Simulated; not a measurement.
# Electron bands of WSi₂P₄ monolayer

WSi₂P₄ monolayer, with a = 3.387 Å in the plane. These bands were taken from a PBEsol calculation by the program (a plane-wave cutoff of 420 eV and 18 × 18 × 1 k-points). Zero is the top of the valence band.

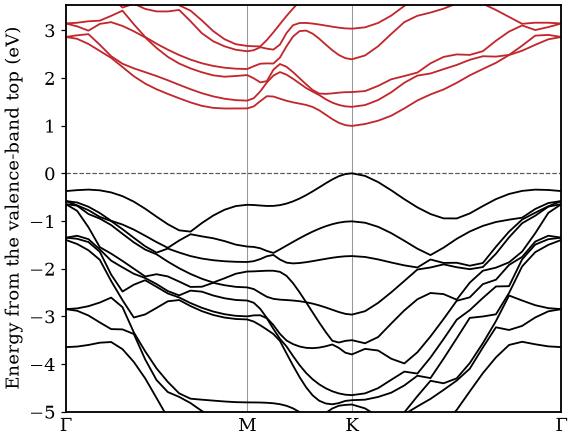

Both band edges lie at K on this path. The gap is 0.99 eV and direct on this path, to within 0.01 eV. Gaps from PBEsol tend to fall short of measured ones, often by a third or more. Spin–orbit coupling is left out.

Run time: 68 s on 4 threads of Intel Xeon Platinum 8259CL at 2.50GHz (Skylake/Cascade Lake), shared host (SCF, bands and DOS, PBEsol-D3(BJ), Si2P4W, 7 atoms, k-mesh 18×18×1, cutoff 420 eV).
